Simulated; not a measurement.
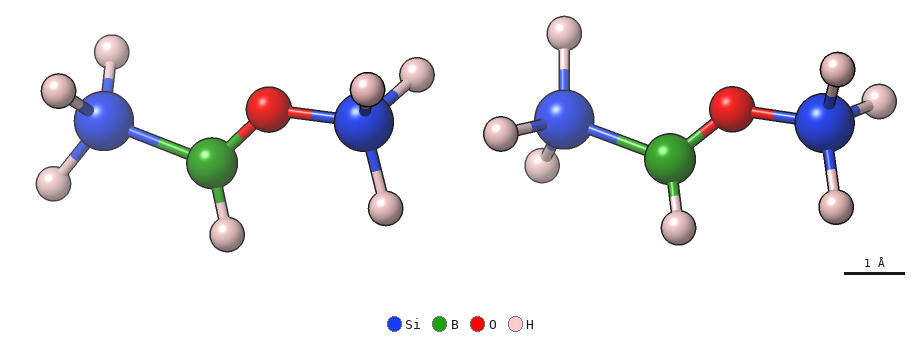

Two geometries of BSi$_{2}$H$_{7}$O, drawn at one scale. One is the start of a relaxation, the other its converged end. A ball-and-stick model, seen at a tilt.

Theory: RKS PBE0-D4/def2-TZVP. (force threshold 0.005 eV/Å; at most 150 steps)

### Which geometry has the lower energy?

The right one is the relaxed one. The start comes from PBE-D4/def2-SVP. The atom that moves furthest after the best rigid fit is an H atom (0.80 Å). By element the largest moves are H 0.80 Å, B 0.16 Å, Si 0.10 Å, O 0.09 Å. Among the contacts that change: O–Si 1.706 → 1.662 Å, B–H 1.229 → 1.209 Å, H–Si 1.498 → 1.481 Å, B–Si 2.042 → 2.031 Å. Bond angles that change, for instance: B–Si–H 112.6° → 109.6°, Si–B–O 117.9° → 120.6°, Si–B–H 122.9° → 120.7°. Among other motions, groups turn about B–Si by about 45°. After 25 accepted moves (27 points after the start) the energy has fallen by 6.15 kJ/mol. The largest force component goes from 0.84 to 0.0029 eV/Å. The line search rejected the trial steps at points 14, 26 of the run, counted from 0.

The PBE0-D4/def2-TZVP relaxation behind this (11 atoms in its input) needed 2 min (wall time) on 2 threads of Arm Neoverse V2. Launch command: `dft run in.yaml --threads 2 --pin off --events-out ev --progress --plain --max-ram 4352MiB`. The host was shared, and the program was a development build.
